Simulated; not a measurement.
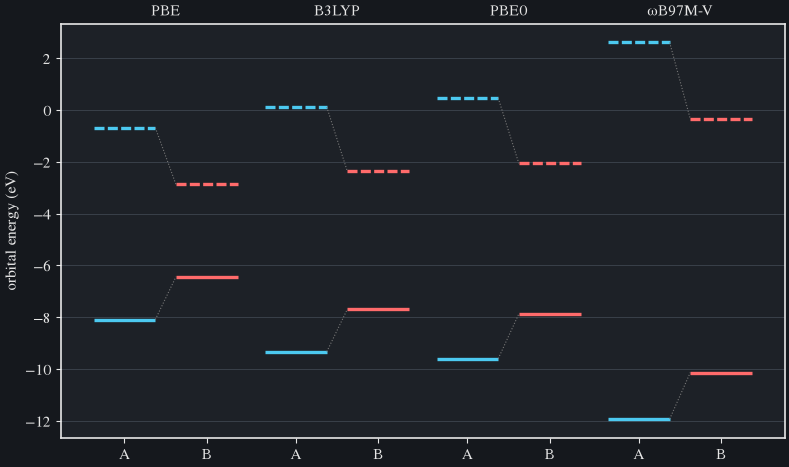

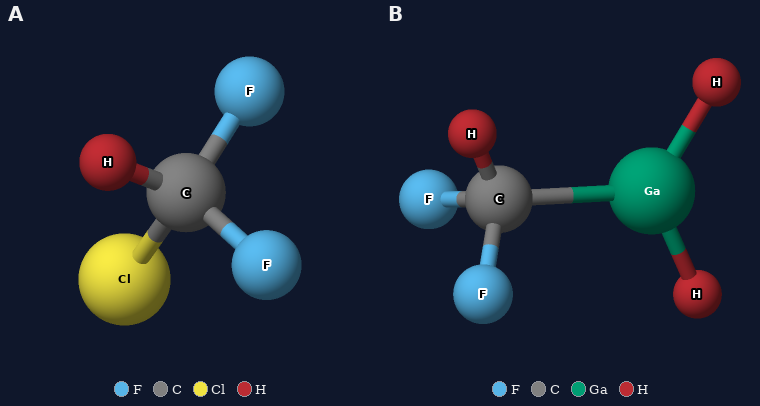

One change: A, CHClF₂ (SMILES FC(F)Cl), becomes B, CH₃F₂Ga (SMILES F[CH](F)[GaH2]). Cl on C is replaced by GaH₂. HOMO (solid) and LUMO (dashed) computed in def2-TZVPP at PBE0-D4/def2-TZVP geometries, both minima by their frequencies, gas phase. Empty levels above zero depend strongly on the basis.

What does the change do to HOMO and LUMO?

PBE: the HOMO rises by 1.65 eV, the LUMO falls by 2.19 eV, and the separation goes from 7.40 to 3.57 eV. B3LYP: the HOMO rises by 1.64 eV, the LUMO falls by 2.48 eV, and the separation goes from 9.44 to 5.32 eV. PBE0: the HOMO rises by 1.73 eV, the LUMO falls by 2.52 eV, and the separation goes from 10.06 to 5.82 eV. ωB97M-V: the HOMO rises by 1.79 eV, the LUMO falls by 2.95 eV, and the separation goes from 14.54 to 9.80 eV.

Do the functionals agree on the effect?

They agree on the direction for both levels; the HOMO shift lies between 1.64 and 1.79 eV and the LUMO shift between −2.95 and −2.19 eV, while the separations themselves differ by up to 7.1 eV between functionals.
